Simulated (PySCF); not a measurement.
## Run report: C5H11Si (charge +1), geometry relaxation

System: C5H11Si, charge +1.
Method: PBE0-D3(BJ)/def2-SVP geometry optimisation, gas phase (PySCF 2.14.0).

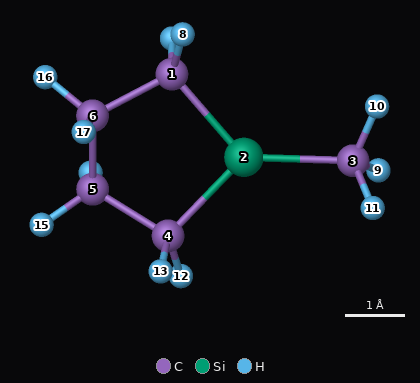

*The starting structure (ball-and-stick view, seen at a tilt; atoms are numbered from 1 in the order of the input).*

## Key numbers

| quantity | value |
| --- | --- |
| outcome | converged |
| total energy | −485.809597 hartree |
| point group | C1 |
| hardware | 1 CPU thread, shared host |
| wall time | 86 s |
| peak memory | 0.69 GiB |

## Input file
```
{"job": {"xc": "PBE0", "basis": "def2-SVP", "d3": "d3bj", "grid": 1, "kind": "geom"}, "charge": 1, "multiplicity": 1}
C     -0.040061    -1.359110    -0.240076
Si    -0.724011     0.265323     0.455208
C     -2.405890     0.727519     1.149939
C      0.867751     1.264216     0.206306
C      1.728960     0.354189    -0.700805
C      1.484079    -1.107508    -0.314509
H     -0.435191    -1.547745    -1.241348
H     -0.267856    -2.246372     0.349764
H     -2.954238     1.365105     0.455905
H     -3.018897    -0.154119     1.341958
H     -2.308843     1.277790     2.086462
H      0.730582     2.250134    -0.236664
H      1.376069     1.425225     1.160396
H      1.446864     0.507161    -1.743337
H      2.782990     0.606044    -0.601600
H      1.946100    -1.778104    -1.036220
H      1.933115    -1.306038     0.659583
```

The first line tells a small driver script what to run in PySCF; the rest is the geometry in Å.

Launched with:
```bash
OMP_NUM_THREADS=1 python <driver script> task.json out
```

## The program's output
```
step   0  E = -485.80307565  max force = 0.017144
step   1  E = -485.80886296  max force = 0.003594
step   2  E = -485.80933091  max force = 0.002377
step   3  E = -485.80944401  max force = 0.001456
step   4  E = -485.80951251  max force = 0.000990
step   5  E = -485.80954541  max force = 0.000918
step   6  E = -485.80957130  max force = 0.000783
step   7  E = -485.80958531  max force = 0.000615
step   8  E = -485.80959319  max force = 0.000457
step   9  E = -485.80959670  max force = 0.000296
optimisation converged
```

## Trajectory as extended XYZ (Å, eV, eV/Å), 6 of the 10 frames kept, from step=0 to step=9
```
17
Properties=species:S:1:pos:R:3:forces:R:3 step=0 energy=-13219.37502
C    -0.0401   -1.3591   -0.2401    0.2698   0.5216   0.5891
Si   -0.7240    0.2653    0.4552    0.6346  -0.1619  -0.2810
C    -2.4059    0.7275    1.1499    0.8816  -0.5255  -0.2377
C     0.8678    1.2642    0.2063   -0.4662  -0.4655  -0.4988
C     1.7290    0.3542   -0.7008   -0.4988  -0.3069   0.5272
C     1.4841   -1.1075   -0.3145   -0.5070   0.5816  -0.1143
H    -0.4352   -1.5477   -1.2413   -0.3806   0.0342  -0.4145
H    -0.2679   -2.2464    0.3498   -0.3656  -0.3253   0.2256
H    -2.9542    1.3651    0.4559   -0.1036   0.3422  -0.4017
H    -3.0189   -0.1541    1.3420   -0.0962  -0.3775  -0.0278
H    -2.3088    1.2778    2.0865    0.1984   0.3048   0.3201
H     0.7306    2.2501   -0.2367   -0.2236   0.4878   0.0211
H     1.3761    1.4252    1.1604    0.0250   0.0663   0.5518
H     1.4469    0.5072   -1.7433   -0.0497   0.0903  -0.3808
H     2.7830    0.6060   -0.6016    0.3517   0.1733  -0.0073
H     1.9461   -1.7781   -1.0362    0.1445  -0.3113  -0.1973
H     1.9331   -1.3060    0.6596    0.1858  -0.1281   0.3263
17
Properties=species:S:1:pos:R:3:forces:R:3 step=2 energy=-13219.54524
C    -0.1153   -1.3537   -0.2685    0.1222  -0.0568   0.0817
Si   -0.6330    0.2208    0.5315   -0.0247   0.0262  -0.0073
C    -2.1257    0.6358    1.5012   -0.0540  -0.0399  -0.0626
C     0.8049    1.2880    0.1033    0.0366  -0.0085  -0.0266
C     1.5973    0.3904   -0.8754    0.0153   0.0365   0.0032
C     1.3914   -1.0843   -0.5026   -0.0292  -0.0485   0.0086
H    -0.6587   -1.4479   -1.2310   -0.0302   0.0479  -0.0117
H    -0.3471   -2.2702    0.2970   -0.0025   0.0025  -0.0072
H    -2.7512    1.3126    0.8883   -0.0102   0.0084   0.0258
H    -2.7193   -0.2545    1.7557    0.0032   0.0116   0.0050
H    -1.8647    1.1903    2.4179    0.0246   0.0151  -0.0042
H     0.5505    2.2895   -0.2793   -0.0024   0.0155   0.0140
H     1.3711    1.4690    1.0411   -0.0053  -0.0197   0.0065
H     1.2384    0.5698   -1.9021   -0.0134  -0.0066   0.0024
H     2.6652    0.6507   -0.8675   -0.0090   0.0161  -0.0024
H     1.7925   -1.7526   -1.2777   -0.0151   0.0051  -0.0119
H     1.9475   -1.3128    0.4229   -0.0060  -0.0048  -0.0135
17
Properties=species:S:1:pos:R:3:forces:R:3 step=4 energy=-13219.55018
C    -0.0950   -1.3598   -0.2420    0.0036   0.0232   0.0131
Si   -0.6319    0.2178    0.5384    0.0409  -0.0367   0.0412
C    -2.1425    0.6349    1.4783   -0.0230   0.0313  -0.0272
C     0.8124    1.2813    0.1228   -0.0384   0.0509  -0.0462
C     1.5924    0.3967   -0.8759   -0.0197  -0.0212   0.0133
C     1.4010   -1.0854   -0.5137    0.0013   0.0200  -0.0003
H    -0.6614   -1.4367   -1.1948   -0.0126  -0.0214  -0.0089
H    -0.3215   -2.2790    0.3198    0.0025  -0.0137  -0.0112
H    -2.7696    1.3093    0.8653    0.0008  -0.0030  -0.0011
H    -2.7346   -0.2521    1.7449    0.0032  -0.0060   0.0052
H    -1.8764    1.2012    2.3872   -0.0048  -0.0061   0.0098
H     0.5607    2.2912   -0.2395    0.0276   0.0064   0.0106
H     1.3805    1.4395    1.0634    0.0075  -0.0244   0.0111
H     1.2094    0.5824   -1.8929    0.0038  -0.0065  -0.0060
H     2.6576    0.6654   -0.8876    0.0069   0.0096  -0.0015
H     1.7789   -1.7413   -1.3104    0.0006   0.0041  -0.0076
H     1.9838   -1.3243    0.3915    0.0000  -0.0064   0.0057
17
Properties=species:S:1:pos:R:3:forces:R:3 step=5 energy=-13219.55107
C    -0.0877   -1.3622   -0.2329   -0.0322   0.0323  -0.0125
Si   -0.6297    0.2156    0.5442    0.0324  -0.0229   0.0334
C    -2.1492    0.6342    1.4704   -0.0001   0.0260  -0.0030
C     0.8144    1.2810    0.1298   -0.0472   0.0295  -0.0323
C     1.5888    0.4004   -0.8763   -0.0039  -0.0165   0.0039
C     1.4040   -1.0834   -0.5179    0.0139   0.0180  -0.0033
H    -0.6634   -1.4376   -1.1814    0.0009  -0.0222   0.0038
H    -0.3090   -2.2844    0.3261    0.0056  -0.0069  -0.0028
H    -2.7752    1.3062    0.8540    0.0053  -0.0043  -0.0098
H    -2.7400   -0.2530    1.7391    0.0012  -0.0050   0.0008
H    -1.8867    1.2034    2.3790   -0.0114  -0.0085   0.0047
H     0.5690    2.2958   -0.2225    0.0202   0.0012   0.0112
H     1.3859    1.4249    1.0711    0.0053  -0.0190   0.0077
H     1.1989    0.5873   -1.8907    0.0029  -0.0022  -0.0018
H     2.6533    0.6726   -0.8946    0.0026   0.0032  -0.0031
H     1.7747   -1.7335   -1.3228    0.0032  -0.0002   0.0003
H     1.9959   -1.3263    0.3802    0.0011  -0.0026   0.0028
17
Properties=species:S:1:pos:R:3:forces:R:3 step=7 energy=-13219.55216
C    -0.0772   -1.3643   -0.2197   -0.0245   0.0011  -0.0316
Si   -0.6242    0.2111    0.5575   -0.0048   0.0114   0.0018
C    -2.1588    0.6304    1.4594    0.0177  -0.0089   0.0231
C     0.8162    1.2807    0.1427   -0.0035  -0.0167   0.0011
C     1.5809    0.4100   -0.8798    0.0131   0.0065  -0.0054
C     1.4086   -1.0758   -0.5267    0.0054  -0.0010  -0.0005
H    -0.6670   -1.4471   -1.1596    0.0095  -0.0034   0.0090
H    -0.2831   -2.2905    0.3387    0.0053   0.0078   0.0130
H    -2.7757    1.2966    0.8282    0.0029  -0.0001  -0.0096
H    -2.7496   -0.2588    1.7224   -0.0036   0.0014  -0.0062
H    -1.9156    1.2024    2.3717   -0.0070   0.0004  -0.0056
H     0.5848    2.3062   -0.1851   -0.0021   0.0012   0.0062
H     1.3966    1.3921    1.0839   -0.0012   0.0000  -0.0002
H     1.1790    0.6004   -1.8888   -0.0053   0.0014   0.0041
H     2.6438    0.6884   -0.9093   -0.0035  -0.0015  -0.0029
H     1.7701   -1.7191   -1.3413    0.0020  -0.0021   0.0048
H     2.0151   -1.3216    0.3609   -0.0003   0.0025  -0.0010
17
Properties=species:S:1:pos:R:3:forces:R:3 step=9 energy=-13219.55247
C    -0.0731   -1.3644   -0.2179    0.0049  -0.0058  -0.0135
Si   -0.6217    0.2087    0.5627   -0.0065   0.0031  -0.0031
C    -2.1610    0.6245    1.4569   -0.0005  -0.0078   0.0006
C     0.8174    1.2796    0.1507    0.0152  -0.0027   0.0110
C     1.5764    0.4168   -0.8828    0.0007   0.0035   0.0028
C     1.4108   -1.0700   -0.5320   -0.0033  -0.0034   0.0024
H    -0.6665   -1.4568   -1.1538   -0.0002  -0.0006   0.0001
H    -0.2693   -2.2887    0.3475    0.0001   0.0041   0.0071
H    -2.7700    1.2886    0.8150   -0.0022   0.0008   0.0015
H    -2.7550   -0.2652    1.7107   -0.0007   0.0011  -0.0005
H    -1.9321    1.1981    2.3712    0.0020   0.0033  -0.0015
H     0.5890    2.3101   -0.1625   -0.0042   0.0006  -0.0015
H     1.4024    1.3767    1.0910   -0.0011   0.0023  -0.0022
H     1.1652    0.6106   -1.8875   -0.0038  -0.0010   0.0006
H     2.6382    0.6985   -0.9196   -0.0003   0.0006  -0.0027
H     1.7711   -1.7125   -1.3477    0.0013   0.0024  -0.0015
H     2.0222   -1.3136    0.3529   -0.0014  -0.0004   0.0003
```

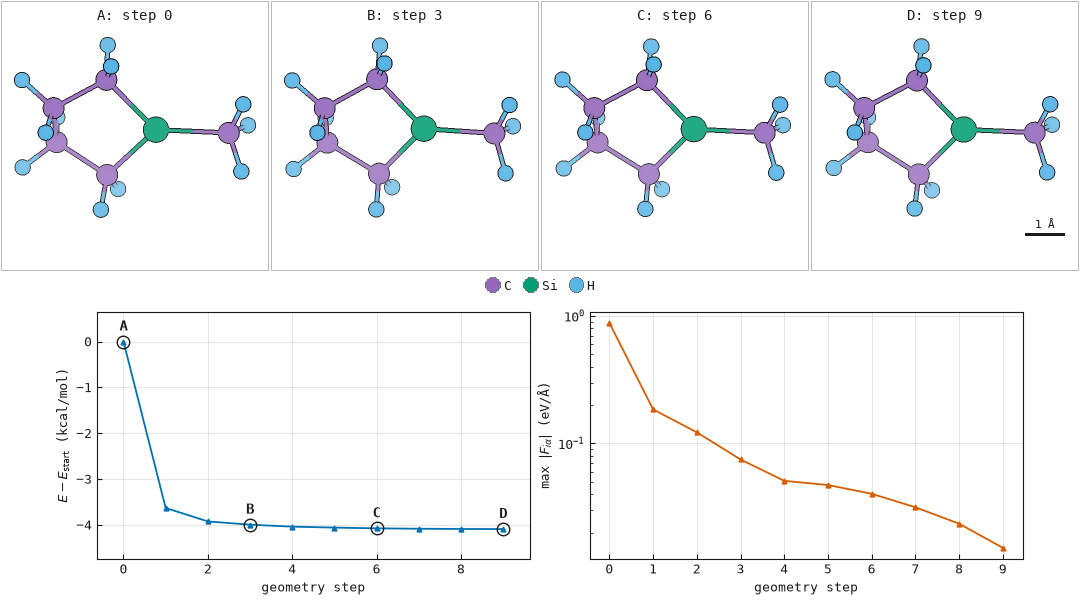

*Frames of the relaxation (ball-and-stick view, seen at a tilt) above the curves, on which the letters mark them (steps are counted from 0).*

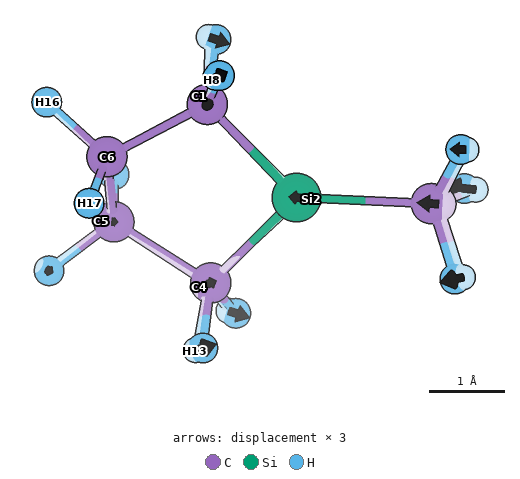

*Start (faint) and end (solid) with the displacements as black arrows, magnified 3 times (ball-and-stick view, seen at a tilt). The two geometries are laid on each other by the best rigid fit.*

After 9 geometry steps the energy has fallen by 4.09 kcal/mol. The largest force component goes from 0.88 to 0.015 eV/Å. The largest move after the best rigid fit is that of H9, 0.16 Å. By element the largest moves are H 0.16 Å, C 0.10 Å, Si 0.06 Å. Among the contacts that change: Si2–C4 1.896 → 1.840 Å, C1–Si2 1.895 → 1.840 Å, Si2–C3 1.877 → 1.828 Å, C1–H7 1.093 → 1.112 Å. Among the angles that change: Si2–C1–H7 110.7° → 105.6°, C6–C1–H8 111.4° → 115.8°, C1–Si2–C4 95.8° → 99.8°. (Atoms are counted from 1 in the order of the input.)

Hardware: one thread of Arm Neoverse V1. The machine was shared with other jobs.
